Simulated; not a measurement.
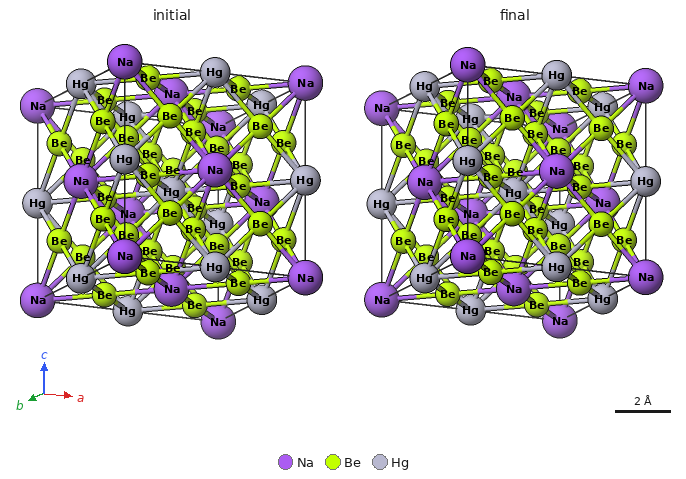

The structure of crystalline NaBe6Hg (a generated structure, set up in Fm-3m) (coarse preliminary run) before (left) and after (right) a relaxation, at one scale.

The picture is a ball-and-stick view of the conventional cell (4 times the calculation's cell), seen from a free direction. Lengths and directions refer to the drawn axes.

Computed with DFT PBE, scalar-relativistic, plane waves, PAW.

The input:
```yaml
crystal:
  lattice:
    - [0.0, 3.67000932, 3.67000932]
    - [3.67000932, 0.0, 3.67000932]
    - [3.67000932, 3.67000932, 0.0]
  atoms:
    - { symbol: Na, position: [0.0, 0.0, 0.0] }
    - { symbol: Be, position: [0.5, 0.0, 0.0] }
    - { symbol: Be, position: [0.0, 0.5, 0.5] }
    - { symbol: Be, position: [0.0, 0.5, 0.0] }
    - { symbol: Be, position: [0.5, 0.0, 0.5] }
    - { symbol: Be, position: [0.0, 0.0, 0.5] }
    - { symbol: Be, position: [0.5, 0.5, 0.0] }
    - { symbol: Hg, position: [0.5, 0.5, 0.5] }
basis:
  ecutwfc: 420
kpoints:
  mp_grid: { grid: [4, 4, 4] }
hamiltonian:
  xc: pbe
scf:
  occupations: { method: gaussian, width: 0.1 }
  lower_state_search: "off"
output:
  forces: true
  stress: true
  eigenvalues: true
relax:
  adjacent_minimum: "off"
  f_tol: 0.04
  max_steps: 70
  cell: { stress_tol: 0.4 }
```

Run as
```bash
dft run input.yaml --threads 1 --pin off --max-ram 2048MiB --backend cpu --events-out ev --progress --plain --runs-dir out
```

Q: Describe what moved and what it gained.

A: No atom moves by more than 0.005 Å relative to the cell. Cell: a = b = c 7.340 → 7.227 Å (−1.5 %). Volume −4.6 %. Near-neighbour distances that change, for instance: Na1–Be2 2.595 → 2.555 Å, Be2–Hg8 2.595 → 2.555 Å. The space group stays Fm-3m (No. 225). The energy falls by 6.9 meV per atom in 2 accepted moves (3 points after the start). All forces vanish by symmetry, so only the cell relaxes. Pressure: −3.68 GPa at the start and −0.07 GPa at the end. At 1 point the geometry stayed and the basis and grid were re-selected for the new cell (energy shift of 0.1 meV per atom at most each time). Cost: 7.9 s on 1 thread of Intel(R) Xeon(R) Platinum 8259CL CPU @ 2.50GHz (Skylake/Cascade Lake), with other jobs on the host, peak memory 0.43 GiB.
